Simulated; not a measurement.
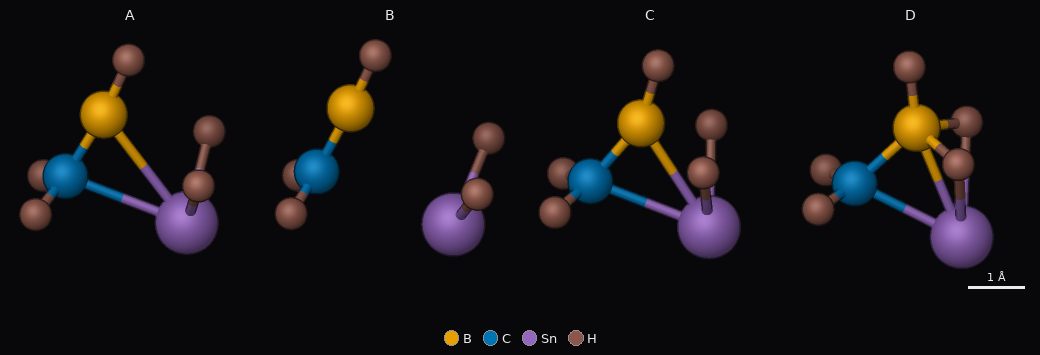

4 geometries from one relaxation of CH₅BSn, in shuffled order. The picture is a ball-and-stick view, seen at a tilt.

Computed with an electronic-structure code, RKS PBE0-D4/def2-TZVP. (force threshold 0.005 eV/Å; at most 200 steps)

**Order the frames from highest to lowest energy.**

B, A, C, D. They are steps 0, 2, 4, 11, at +40.1 kcal/mol, +33.7 kcal/mol, +17.5 kcal/mol relative to the last. The energy falls by 40.1 kcal/mol in 11 geometry steps. The largest force component goes from 0.76 to 0.0012 eV/Å. The B atom moves most after the best rigid fit: 0.91 Å. By element the largest moves are B 0.91 Å, H 0.90 Å, C 0.40 Å, Sn 0.33 Å. Near-neighbour distances that change, for instance: B–H 2.915 → 1.311 Å, B–Sn 2.901 → 2.274 Å, C–Sn 2.655 → 2.177 Å, H–Sn 1.794 → 2.087 Å. New bonds form, among them: B–H (2.90 → 1.31 Å), B–H (2.91 → 1.31 Å), B–Sn (2.90 → 2.27 Å), C–Sn (2.66 → 2.18 Å). Among the angles between lasting bonds that change: C–B–H 177.4° → 129.1°, H–Sn–H 88.2° → 55.6°, B–C–H 123.2° → 118.4°. Cost: 39 s on 2 threads of Arm Neoverse V1, with other jobs on the host.
